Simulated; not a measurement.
C$_{5}$H$_{13}$InO (InMe2(OiPr))

| atom | x (Å) | y (Å) | z (Å) |
| --- | --- | --- | --- |
| In | 1.0479 | 1.0566 | 0.7648 |
| C | 3.0046 | 0.6974 | 1.6196 |
| H | 3.1292 | -0.3950 | 1.7402 |
| H | 3.1028 | 1.1994 | 2.6013 |
| H | 3.7891 | 1.0865 | 0.9415 |
| C | -0.3010 | 2.6979 | 0.2949 |
| H | 0.1188 | 3.6683 | 0.6194 |
| H | -1.2678 | 2.5228 | 0.8065 |
| H | -0.4786 | 2.7178 | -0.7981 |
| O | 0.2476 | -0.7704 | 0.2893 |
| C | -0.9776 | -0.9221 | -0.3996 |
| C | -1.6157 | -2.2443 | 0.0364 |
| C | -0.7504 | -0.8757 | -1.9161 |
| H | -1.6967 | -0.0978 | -0.1433 |
| H | -0.9386 | -3.0882 | -0.2107 |
| H | -2.5915 | -2.4158 | -0.4634 |
| H | -1.7759 | -2.2494 | 1.1330 |
| H | -0.3232 | 0.1039 | -2.2184 |
| H | -0.0304 | -1.6661 | -2.2140 |
| H | -1.6929 | -1.0257 | -2.4834 |

Geometry: PBE-D4/def2-SVP; core potentials replace the inner electrons of In.

Theory: RKS PBE0-D4/def2-TZVP.

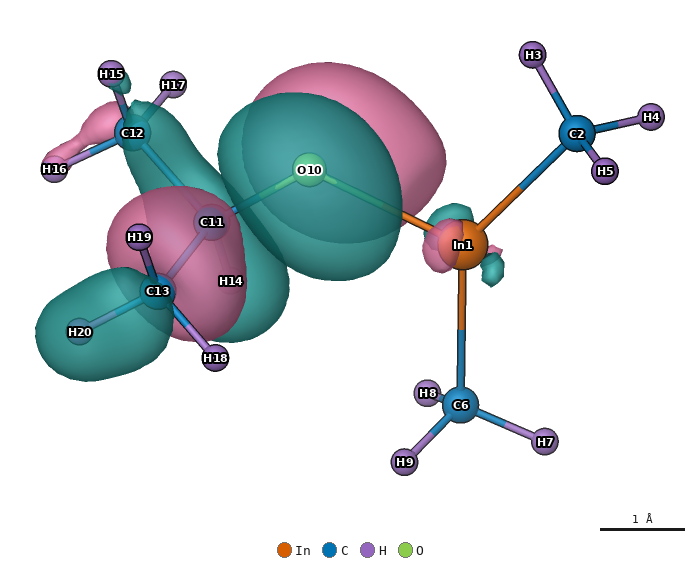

Figure 1. The HOMO at ±0.08 Å⁻³ᐟ² (teal and pink are the two phases), seen at a tilt.

> Where does this orbital lie, and at what energy?

It lies mainly on O10 (about 60 %), C11 (about 10 %), C13 (about 10 %) and In1 (about 5 %). Its energy is −6.86 eV.

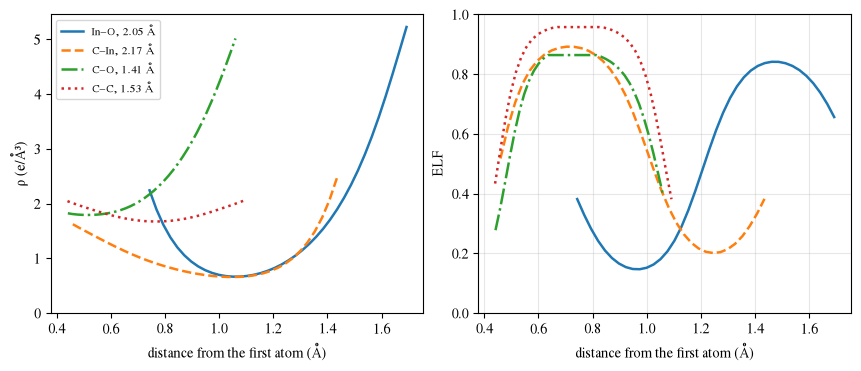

Figure 2. Electron density and ELF along straight lines between neighbouring atoms. The curves leave out the atomic cores.

> Compare the contacts.

In–O (2.05 Å): the density is about 0.68 e/Å³ at the midpoint; the ELF peaks at about 0.85 in the valence shell of O, 0.6 Å from its nucleus, and drops to about 0.15 between the two atoms.
C–In (2.17 Å): the density is about 0.66 e/Å³ at the midpoint; the ELF peaks at about 0.90 in the valence shell of C, 0.7 Å from its nucleus, and drops to about 0.20 between the two atoms.
C–O (1.41 Å): the density is about 2 e/Å³ at the midpoint, with its minimum of 1.8 e/Å³ about 0.5 Å from C; the ELF peaks at about 0.85 between the atoms (a shared but strongly polarised pair).
C–C (1.53 Å): ρ is about 1.7 e/Å³ halfway; the ELF peaks at about 0.95 between the atoms; a shared electron pair.

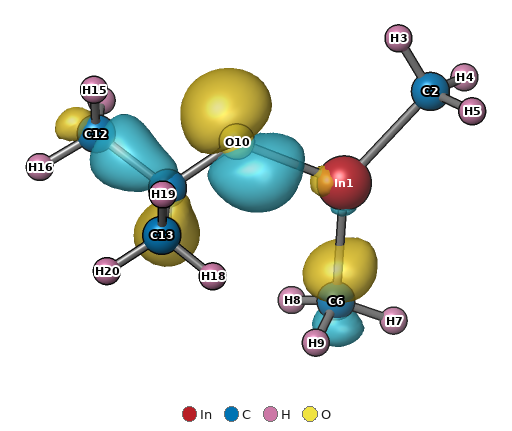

Figure 3. The HOMO−1 at ±0.15 Å⁻³ᐟ² (yellow and cyan are the two phases), seen at a tilt.

> What is the character of this orbital?

By Hirshfeld shares it lies mainly on O10 (about 50 %), In1 (about 10 %), C11 (about 10 %), C6 (about 10 %) and C12 (about 10 %). Its energy is −6.98 eV.

The PBE0-D4/def2-TZVP single point behind this (20 atoms in its input) took 6.5 s of wall time on 4 threads of Arm Neoverse V2. Launch command: `dft run in.yaml --threads 4 --pin off --events-out ev --progress --plain --max-ram 4787MiB`. The host was shared with other jobs. The program was a development build.
